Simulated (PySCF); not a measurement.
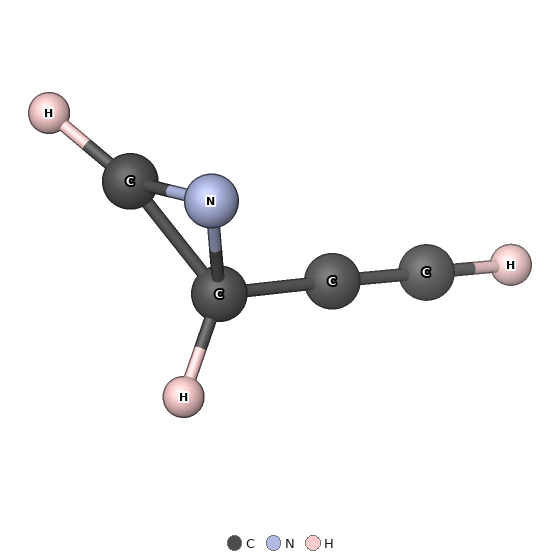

Geometry used (C₄H₃N, SMILES C#C[C@@H]1C=N1).

Simulated rotational absorption lines between 2 and 20 GHz at 5 K: rigid rotor with the equilibrium constants and dipole of one optimised conformer (PBE0-D3(BJ)/def2-SVP, PySCF 2.14.0), commonest isotopes; no centrifugal distortion, hyperfine structure, internal rotation or nuclear-spin weights; lines within 1 MHz of each other are summed.

### What are the rotational constants, and what kind of rotor is it?

Rotational constants A, B, C = 22.57, 3.425, 3.373 GHz; Ray's κ = −0.99, a near-prolate asymmetric top.

### Which dipole components drive the lines?

|μa|, |μb|, |μc| = 0.13, 2.09, 0.17 D; b-type lines carry 99 % of the intensity in this range.

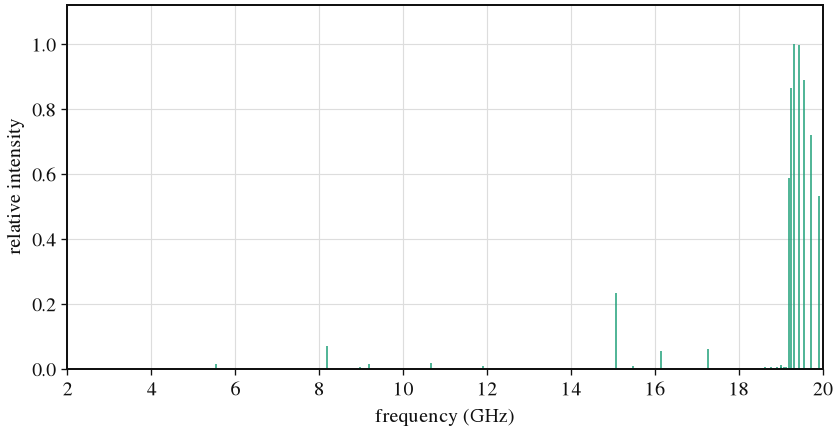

Caveats: coarse grid, loose stop and no frequency check, small forces are noise and the end may be a saddle.

The PBE0-D3(BJ)/def2-SVP geometry optimisation behind this (8 atoms in its input) needed 34 s on one thread of Intel Xeon at 2.5 GHz, with a peak memory of 0.35 GiB. The host was shared with other jobs, which can slow a run.
